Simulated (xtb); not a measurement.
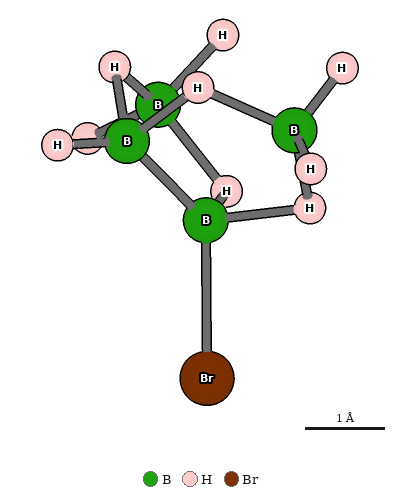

**Figure 1.** The input geometry (ball-and-stick view, seen at a tilt).

# Geometry relaxation of B4H9Br (part 1 of 5)

System: B4H9Br (arachno-B4H10 (Br for H, site b on B)).
Method: GFN2-xTB (xtb 6.7.1).

Input (input.xyz)
```
14
arachno-B4H10 (Br for H, site b on B)
B      0.11180000     1.15606000     1.19068000
B     -0.47170000    -0.88677000     0.59044000
B     -0.67590000    -0.34829000    -1.39005000
B      0.85574000    -0.29090000    -0.12293000
H      0.58969000     1.17674000     2.36040000
H     -0.74873000    -1.73581000     1.09954000
H     -0.54301000    -1.33364000    -2.25628000
Br     2.75551000    -0.96963000    -0.26462000
H     -0.82544000     0.19308000     1.22026000
H      1.14357000     1.00230000     0.39403000
H     -1.36250000    -0.70325000    -0.40150000
H      0.65631000     0.08804000    -1.32423000
H     -0.40513000     2.00319000     0.84021000
H     -1.20297000     0.73273000    -1.80581000
```

Hardware: 1 thread of Intel Xeon @ 2.50GHz (Skylake/Cascade Lake), 189 GiB of memory available, shared host.

Run as:
```bash
xtb input.xyz --ohess normal > input.out
```

Output
```
* xtb version 6.7.1
   ID    Z sym.   atoms
    1    5 B      1-4
    2    1 H      5-7, 9-14
    3   35 Br     8

           -------------------------------------------------
          |                Calculation Setup                |
           -------------------------------------------------

          program call               : xtb input.xyz --ohess normal
          coordinate file            : input.xyz
          omp threads                :                     1

molecular fragmentation (1/2 indicates fragments):
11111111111222
# atoms in fragment 1/2:    11     3
 fragment masses (1/2) :      129.20        3.02
CMA distance (Bohr)    :   4.959
constraining FC (au)   :  0.0500

           -------------------------------------------------
          |                 G F N 2 - x T B                 |
           -------------------------------------------------

      * Hamiltonian:
        H0-scaling (s, p, d)           1.850000    2.230000    2.230000
        zeta-weighting                 0.500000
      * Dispersion:
        s8                             2.700000
        a1                             0.520000
        a2                             5.000000
        s9                             5.000000
      * Repulsion:
        kExp                           1.500000    1.000000
        rExp                           1.000000
      * Coulomb:
        alpha                          2.000000
        third order                    shell-resolved
        anisotropic                    true
        a3                             3.000000
        a5                             4.000000
        cn-shift                       1.200000
        cn-exp                         4.000000
        max-rad                        5.000000

          ...................................................
          :                      SETUP                      :
          :.................................................:
          :  # basis functions                  35          :
          :  # atomic orbitals                  34          :
          :  # shells                           20          :
          :  # electrons                        28          :
          :  max. iterations                   250          :
          :  Hamiltonian                  GFN2-xTB          :
          :  restarted?                      false          :
          :  GBSA solvation                  false          :
          :  PC potential                    false          :
          :  electronic temp.          300.0000000     K    :
          :  accuracy                    1.0000000          :
          :  -> integral cutoff          0.2500000E+02      :
          :  -> integral neglect         0.1000000E-07      :
          :  -> SCF convergence          0.1000000E-05 Eh   :
          :  -> wf. convergence          0.1000000E-03 e    :
          :  Broyden damping             0.4000000          :
          :  net charge                          0          :
          :  unpaired electrons                  0          :
          ...................................................

 iter      E             dE          RMSdq      gap      omega  full diag
   1    -13.0746566 -0.130747E+02  0.111E+01    5.43       0.0  T
   2    -13.5595678 -0.484911E+00  0.824E+00    4.31       1.0  T
   3    -13.5858316 -0.262638E-01  0.437E+00    4.95       1.0  T
   4    -13.5649023  0.209293E-01  0.307E+00    5.08       1.0  T
   5    -13.6607570 -0.958547E-01  0.725E-01    5.09       1.0  T
   6    -13.6606269  0.130111E-03  0.522E-01    5.18       1.0  T
   7    -13.6626148 -0.198797E-02  0.273E-01    5.11       1.0  T
   8    -13.6627267 -0.111912E-03  0.240E-01    5.09       1.0  T
   9    -13.6628424 -0.115665E-03  0.140E-01    5.10       1.0  T
  10    -13.6629087 -0.663276E-04  0.821E-02    5.14       1.0  T
  11    -13.6628865  0.222789E-04  0.729E-02    5.10       1.0  T
  12    -13.6629467 -0.602410E-04  0.734E-03    5.13       3.6  T
  13    -13.6629467 -0.298952E-07  0.339E-03    5.13       7.9  T
  14    -13.6629468 -0.566162E-07  0.141E-03    5.13      18.9  T
  15    -13.6629468 -0.150798E-08  0.658E-04    5.13      40.6  T
  16    -13.6629468 -0.132967E-08  0.304E-04    5.13      87.9  T

   *** convergence criteria satisfied after 16 iterations ***

         #    Occupation            Energy/Eh            Energy/eV
      -------------------------------------------------------------
         1        2.0000           -0.8046463             -21.8955
       ...           ...                  ...                  ...
         8        2.0000           -0.4506806             -12.2636
         9        2.0000           -0.4483846             -12.2012
        10        2.0000           -0.4409440             -11.9987
        11        2.0000           -0.4338943             -11.8069
        12        2.0000           -0.4199897             -11.4285
        13        2.0000           -0.3887434             -10.5782
        14        2.0000           -0.3778338             -10.2814 (HOMO)
        15                         -0.1894043              -5.1540 (LUMO)
        16                         -0.1513165              -4.1175
        17                         -0.1180497              -3.2123
        18                         -0.1130900              -3.0773
        19                         -0.0454295              -1.2362
       ...                                ...                  ...
        34                          0.8546395              23.2559
      -------------------------------------------------------------
                  HL-Gap            0.1884295 Eh            5.1274 eV
             Fermi-level           -0.2836190 Eh           -7.7177 eV

 SCC (total)                   0 d,  0 h,  0 min,  0.024 sec
 SCC setup                      ...        0 min,  0.000 sec (  0.960%)
 Dispersion                     ...        0 min,  0.000 sec (  0.515%)
 classical contributions        ...        0 min,  0.000 sec (  0.202%)
 integral evaluation            ...        0 min,  0.003 sec ( 12.259%)
 iterations                     ...        0 min,  0.014 sec ( 56.020%)
 molecular gradient             ...        0 min,  0.007 sec ( 28.822%)
 printout                       ...        0 min,  0.000 sec (  1.047%)

         :::::::::::::::::::::::::::::::::::::::::::::::::::::
         ::                     SUMMARY                     ::
         :::::::::::::::::::::::::::::::::::::::::::::::::::::
         :: total energy             -13.540414551064 Eh    ::
         :: gradient norm              0.226693339443 Eh/a0 ::
         :: HOMO-LUMO gap              5.127428497829 eV    ::
         ::.................................................::
         :: SCC energy               -13.662928607609 Eh    ::
         :: -> isotropic ES            0.087753486245 Eh    ::
         :: -> anisotropic ES          0.003808731011 Eh    ::
         :: -> anisotropic XC         -0.003654602661 Eh    ::
         :: -> dispersion             -0.008909282635 Eh    ::
         :: repulsion energy           0.122514056544 Eh    ::
         :: add. restraining           0.000000000000 Eh    ::
         :: total charge              -0.000000000000 e     ::
         :::::::::::::::::::::::::::::::::::::::::::::::::::::

      -----------------------------------------------------------
     |                   =====================                   |
     |                        A N C O P T                        |
     |                   =====================                   |
     |               Approximate Normal Coordinate               |
     |                Rational Function Optimizer                |
      -----------------------------------------------------------
      -----------------------------------------------------------
     |                   =====================                   |
     |                        A N C O P T                        |
     |                   =====================                   |
     |               Approximate Normal Coordinate               |
     |                Rational Function Optimizer                |
      -----------------------------------------------------------

          ...................................................
          :                      SETUP                      :
          :.................................................:
          :   optimization level            normal          :
          :   max. optcycles                   200          :
          :   ANC micro-cycles                  20          :
          :   degrees of freedom                36          :
          :.................................................:
          :   RF solver                   davidson          :
          :   write xtbopt.log                true          :
          :   linear?                        false          :
          :   energy convergence         0.5000000E-05 Eh   :
          :   grad. convergence          0.1000000E-02 Eh/α :
          :   maxmium RF displ.          1.0000000          :
          :   Hlow (freq-cutoff)         0.1000000E-01      :
          :   Hmax (freq-cutoff)         5.0000000          :
          :   S6 in model hess.         20.0000000          :
          ...................................................

generating ANC from exact Hessian ...
Using Lindh-Hessian (1995)
 Shifting diagonal of input Hessian by    8.7318764533818021E-003
 Lowest  eigenvalues of input Hessian
    0.000000    0.000000    0.000000    0.000000    0.000000    0.000000
    0.010000    0.011509    0.012247    0.012926    0.015258    0.015842
    0.020965    0.026922    0.029049    0.030919    0.035433    0.041664
 Highest eigenvalues
    0.577124    0.592296    0.641888    0.703151    1.069879    1.273653

........................................................................
.............................. CYCLE    1 ..............................
........................................................................

 iter      E             dE          RMSdq      gap      omega  full diag
   1    -13.6629468 -0.136629E+02  0.510E-05    5.13       0.0  T
   2    -13.6629468 -0.165041E-10  0.225E-05    5.13    1188.0  T
   3    -13.6629468 -0.160227E-11  0.130E-05    5.13    2056.9  T
     SCC iter.                  ...        0 min,  0.004 sec
     gradient                   ...        0 min,  0.007 sec
 * total energy  :   -13.5404146 Eh     change       -0.9512391E-09 Eh
   gradient norm :     0.2266930 Eh/α   predicted     0.0000000E+00 (-100.00%)
   displ. norm   :     0.3195667 α      lambda       -0.5735882E-01
   maximum displ.:     0.1345704 α      in ANC's #23, #35, #34, ...

........................................................................
.............................. CYCLE    2 ..............................
........................................................................

 iter      E             dE          RMSdq      gap      omega  full diag
   1    -13.6718103 -0.136718E+02  0.505E-01    5.08       0.0  T
   2    -13.6718677 -0.573623E-04  0.329E-01    5.08       1.0  T
   3    -13.6714918  0.375882E-03  0.193E-01    5.11       1.0  T
   4    -13.6719803 -0.488443E-03  0.587E-02    5.09       1.0  T
   5    -13.6719923 -0.120454E-04  0.244E-02    5.10       1.1  T
   6    -13.6719964 -0.406234E-05  0.135E-02    5.10       2.0  T
   7    -13.6719967 -0.371103E-06  0.997E-03    5.10       2.7  T
   8    -13.6719970 -0.263295E-06  0.395E-03    5.10       6.8  T
   9    -13.6719970 -0.105538E-07  0.247E-03    5.10      10.8  T
  10    -13.6719970 -0.327278E-07  0.856E-04    5.10      31.2  T
  11    -13.6719970 -0.100414E-08  0.427E-04    5.10      62.7  T
     SCC iter.                  ...        0 min,  0.009 sec
     gradient                   ...        0 min,  0.007 sec
 * total energy  :   -13.5757619 Eh     change       -0.3534735E-01 Eh
   gradient norm :     0.0617463 Eh/α   predicted    -0.3160823E-01 ( -10.58%)
   displ. norm   :     0.2279250 α      lambda       -0.9658507E-02
   maximum displ.:     0.0775172 α      in ANC's #3, #10, #23, ...

........................................................................
.............................. CYCLE    3 ..............................
........................................................................

 iter      E             dE          RMSdq      gap      omega  full diag
   1    -13.6833382 -0.136833E+02  0.366E-01    5.03       0.0  T
   2    -13.6833728 -0.345744E-04  0.240E-01    5.03       1.0  T
   3    -13.6831708  0.201939E-03  0.146E-01    5.05       1.0  T
   4    -13.6834298 -0.258994E-03  0.398E-02    5.04       1.0  T
   5    -13.6834349 -0.505935E-05  0.248E-02    5.04       1.1  T
   6    -13.6834349  0.122421E-07  0.177E-02    5.04       1.5  T
   7    -13.6834364 -0.152406E-05  0.132E-02    5.04       2.0  T
   8    -13.6834370 -0.561457E-06  0.272E-03    5.04       9.8  T
   9    -13.6834370 -0.141408E-07  0.111E-03    5.04      24.1  T
  10    -13.6834370 -0.107931E-08  0.708E-04    5.04      37.8  T
  11    -13.6834370 -0.727120E-09  0.460E-04    5.04      58.2  T
     SCC iter.                  ...        0 min,  0.009 sec
     gradient                   ...        0 min,  0.007 sec
 * total energy  :   -13.5808049 Eh     change       -0.5043045E-02 Eh
   gradient norm :     0.0171180 Eh/α   predicted    -0.5080135E-02 (   0.74%)
   displ. norm   :     0.1240306 α      lambda       -0.1041595E-02
   maximum displ.:     0.0624302 α      in ANC's #6, #2, #15, ...

........................................................................
.............................. CYCLE    4 ..............................
........................................................................
```

Cost: the xtb run behind this (14 atoms in its input) took 1.8 s on one thread of Intel Xeon at 2.5 GHz (Skylake/Cascade Lake). The machine was shared with other jobs.
